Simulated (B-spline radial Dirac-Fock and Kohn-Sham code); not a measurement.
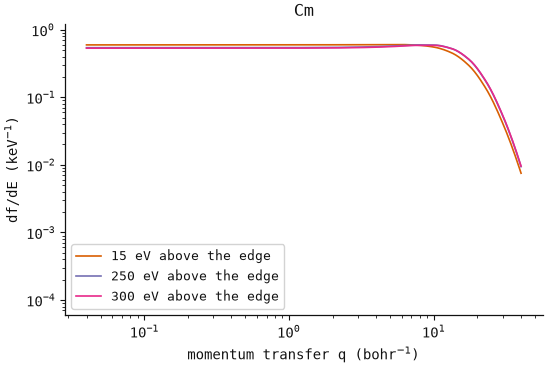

The generalised oscillator strength of one subshell against momentum transfer, at the energies in the key. The figure is for atomic Cm, M3 (3p3/2) edge at 4838.0 eV. Computed with a B-spline radial atomic code: first Born approximation, a Dirac–Hartree–Slater potential with a Latter tail, continuum alone (no white lines).

Summarise the result.

At 300 eV above the edge the optical limit (small q) is 0.532 keV⁻¹; the strength rises to 0.586 keV⁻¹ at q ≈ 10 bohr⁻¹ and has dropped to half near q ≈ 19 bohr⁻¹. At 15 eV above the edge the optical limit is 0.595 keV⁻¹.
